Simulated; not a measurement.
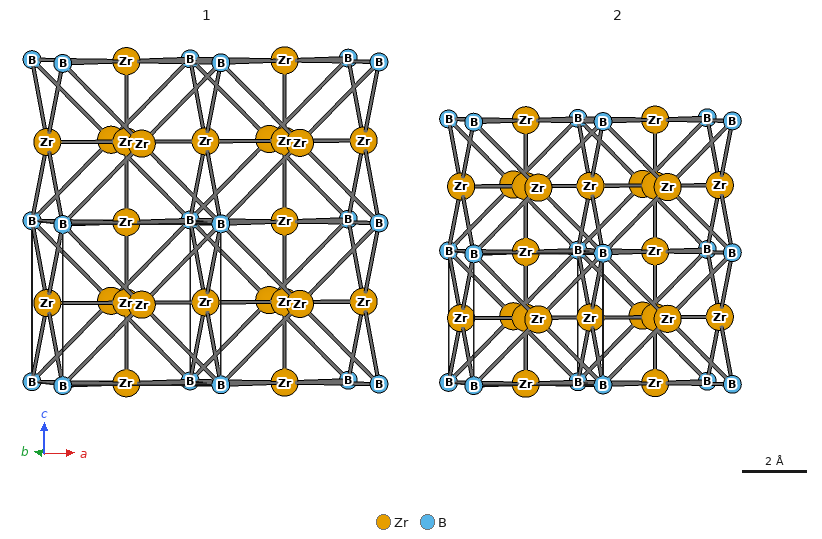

Two geometries of solid Zr$_{4}$B (a generated structure, set up in Pm-3m) (coarse preliminary run), drawn at one scale. One is the start of a relaxation, the other its converged end. A ball-and-stick model of the cell of the calculation, repeated 2 × 1 × 2 with one cell outlined, seen from a free direction.

Level of theory: DFT PBE, scalar-relativistic, plane waves, PAW. Settings: plane-wave cutoff 420 eV; k-point mesh 4 × 4 × 4; occupations gaussian; smearing width 0.1 eV; no spin polarisation; cell and atoms relaxed; force threshold 0.04 eV/Å; at most 70 steps.

> Which of the two is the end point?

Structure 1 is the relaxed one. Over 6 accepted moves (8 points after the start) the energy falls by 2394 meV per atom. All forces vanish by symmetry, so only the cell relaxes. Pressure: 117.17 GPa at the start and 0.26 GPa at the end. The SCF was repeated twice at an unchanged geometry on a basis and grid sized afresh for the cell, which shifted the energy by 37.9 meV per atom at most. No atom moves by more than 0.005 Å relative to the cell. The drawn cell changes as follows: a = b = c 4.128 → 5.048 Å (+22.3 %); the volume changes by +82.8 %. Some distances before and after: Zr–Zr 2.919 → 3.570 Å, B–Zr 2.919 → 3.570 Å, Zr–Zr 2.064 → 2.524 Å. The space group stays Pm-3m (No. 221). Cost: 21 s on 1 thread of Intel(R) Xeon(R) Platinum 8259CL CPU @ 2.50GHz (Skylake/Cascade Lake) (shared host), peak memory 0.44 GiB.

Limits of the set-up: the k-point mesh is coarse for a cell with partly filled bands.
